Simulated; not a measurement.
```xyz
11

N     0.2489    1.4110    0.7404
Si   -0.8499    0.1909    0.2494
C     0.0794   -1.3056   -0.4677
F     0.6250   -2.0590    0.5748
S     1.3205   -0.7956   -1.6455
H     0.6677    1.4146    1.6549
H     0.2225    2.3295    0.3331
H    -1.7114    0.7430   -0.8250
H    -1.6603   -0.3153    1.3888
H    -0.5970   -1.9652   -1.0216
H     1.7198    0.2947   -0.9613
```

Geometry: PBE0-D4/def2-TZVP.

Theory: RKS PBE0-D4/def2-TZVPP.

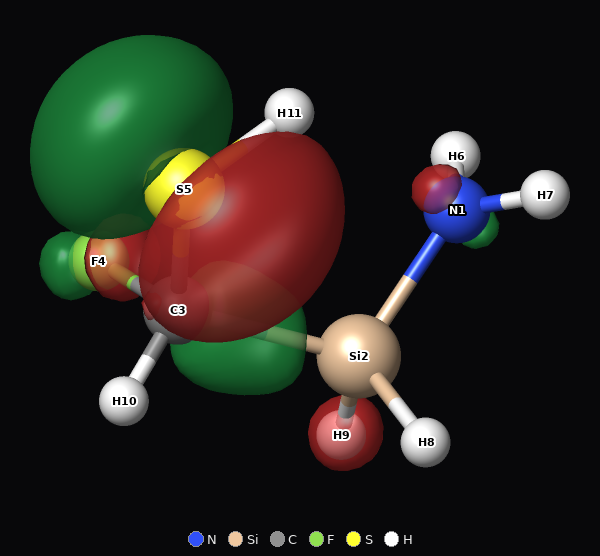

CH6FNSSi (SMILES N[SiH2]C(F)S). The HOMO at ±0.15 Å⁻³ᐟ² (green and red are the two phases), seen at a tilt.

Question: What is the character of this orbital?

Answer: By Hirshfeld shares it lies mainly on S5 (about 70 %) and C3 (about 10 %); largely a lone pair of S5. Its energy is −7.24 eV.

Run time: the PBE0-D4/def2-TZVPP single point behind this (11 atoms in its input) needed 1.9 s on 4 threads of Intel Xeon 6975P-C. The host was shared, so the time is rough. The program was a development build.
